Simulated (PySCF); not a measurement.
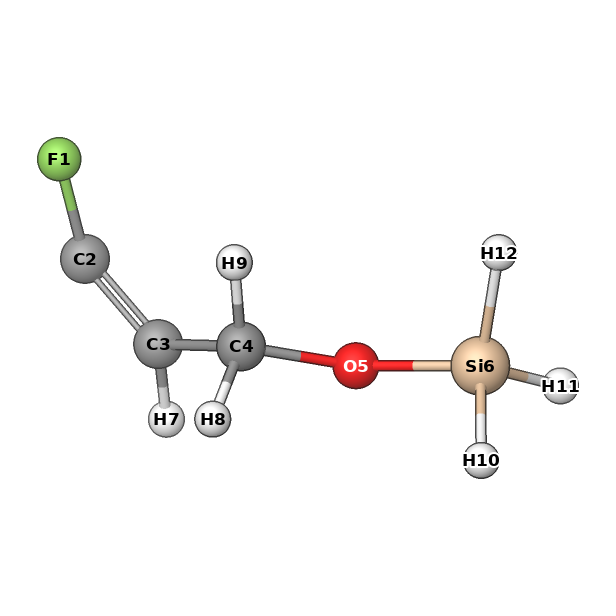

Charge 0, doublet. The computed structure is the end point of a GFN2-xTB optimisation. No frequency run is at hand to confirm it as a minimum. Computed with UKS B3LYP, pcH-1 on C F H O Si, non-relativistic (PySCF 2.14.0). Fermi-contact and spin-dipolar terms alone, no spin-orbit part.

Question. Which nucleus has the largest dipolar (anisotropic) hyperfine coupling?

Answer. 19F at F1: principal values −285.4, −220.6, 506.0 MHz.

List the isotropic and dipolar parts for the nuclei with the largest dipolar parts, one of each equivalent set.

```csv
atom,isotope,a_iso (MHz),dipolar part (MHz)
F1,19F,387.8,"−285.4, −220.6, 506.0"
C2,13C,556.2,"−78.9, −52.5, 131.4"
C3,13C,67.8,"−24.5, −1.9, 26.3"
H7,1H,43.9,"−7.9, −6.4, 14.3"
C4,13C,53.4,"−7.2, −6.5, 13.7"
H9,1H,−6.1,"−5.0, −0.5, 5.5"
H8,1H,−1.5,"−3.4, −1.3, 4.7"
O5,17O,−1.1,"−2.7, 1.0, 1.6"
```

The geometry is semi-empirical. Around Si such bond lengths and angles can be off by a tenth of an ångström or more and by several degrees, and values that hang on the shape move with them.

Timing: the PySCF run behind this (12 atoms in its input) took 43 s of wall time on one thread of Arm Neoverse V1, with a peak memory of 0.75 GiB. The host was shared with other jobs, which can slow a run.
